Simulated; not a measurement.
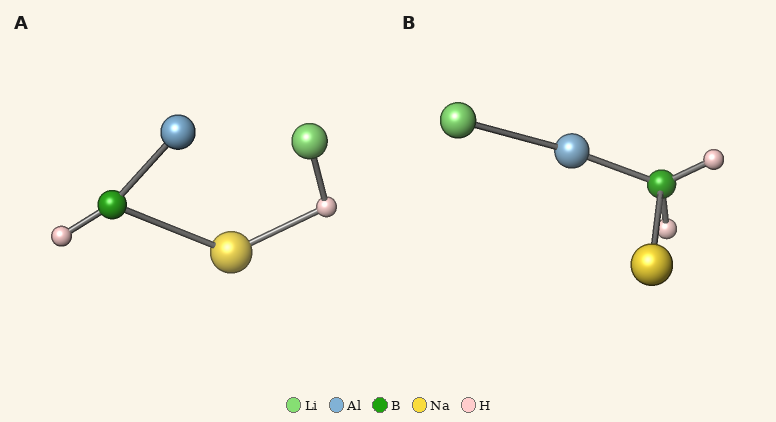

2 stationary structures of one formula. Geometries: PBE0-D4/def2-TZVP. Electronic energies: RHF-CCSD(T) (frozen core)/def2-TZVPP, without zero-point energy. No frequency run is at hand to confirm each as a minimum.

Question: Which structure is the most stable?

Answer: B is lowest (Cs); A lies 133.7 kJ/mol above it (Cs).

Run times: two timed runs behind this (CCSD(T)/def2-TZVPP; inputs of 6 atoms) needed 23 s of wall time each, on 2 threads of Arm Neoverse V1. The hosts were shared, and the program was a development build.
